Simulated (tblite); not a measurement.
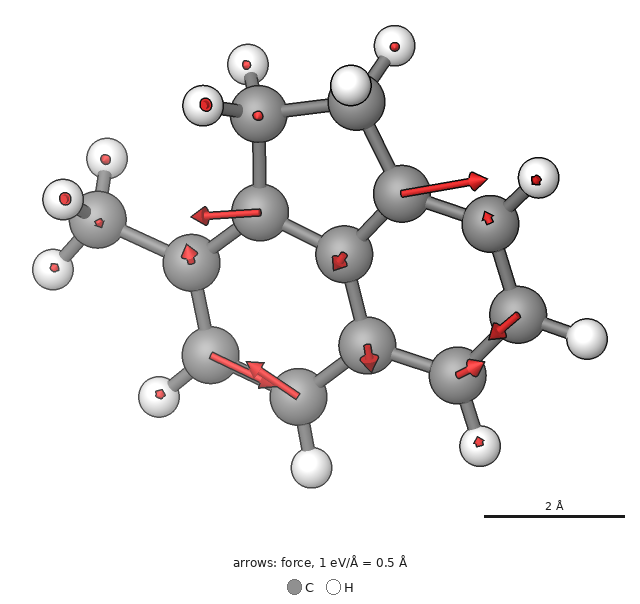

Starting geometry of C13H12 with the computed forces as red arrows. Style: ball-and-stick. Shown at a tilt.

Method: GFN2-xTB geometry optimisation, gas phase (tblite). 

> What follows when this structure is relaxed?

It isn't relaxed: the largest force vector, on a C atom, is 2.82 eV/Å. The final displacements follow the starting forces only in part (cosine between the two patterns 0.56). After 28 geometry steps the energy has fallen by 0.206 eV. The atom that moves furthest after the best rigid fit is an H atom (0.053 Å). Largest moves by element: H 0.053 Å, C 0.050 Å. Near-neighbour distances that change, for instance: C–C 1.422 → 1.371 Å, C–C 1.366 → 1.405 Å, C–C 1.395 → 1.372 Å, C–C 1.490 → 1.504 Å. Bond angles that change, for instance: C–C–H 120.9° → 117.7°, C–C–C 111.9° → 108.7°, C–C–C 129.5° → 132.6°. Cost: 0.42 s on 2 threads of Intel(R) Xeon(R) Processor @ 2.70GHz, on a shared host.
